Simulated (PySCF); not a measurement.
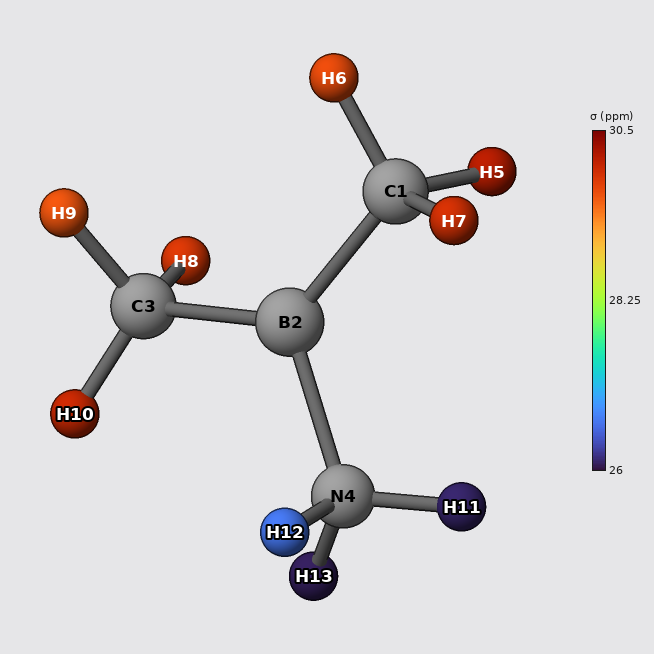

Atoms are coloured by their isotropic NMR shieldings (H only, the others grey). Charge +1, singlet. The geometry was computed by an optimisation with PBE0-D3(BJ)/def2-SVP. No frequency run is at hand to confirm it as a minimum. Method: GIAO PBE0/pcSseg-1 NMR shielding, non-relativistic, IEF-PCM acetonitrile (PySCF 2.14.0).

### Which H atom is the most shielded (lowest chemical shift)?

H5 (30.12 ppm).

### Which H atom is the least shielded (highest chemical shift)?

H13 (26.10 ppm).

### How wide is the range of H shifts?

4.02 ppm.

Give the isotropic NMR shieldings of the H atoms atom by atom.

| atom | σ (ppm) |
| --- | --- |
| H5 | 30.12 |
| H6 | 29.70 |
| H7 | 29.92 |
| H8 | 29.85 |
| H9 | 29.63 |
| H10 | 30.00 |
| H11 | 26.14 |
| H12 | 26.66 |
| H13 | 26.10 |

Run time: the PBE0/pcSseg-1 NMR shielding run behind this (13 atoms in its input) took 23 s (wall time) on one thread (processor not recorded).
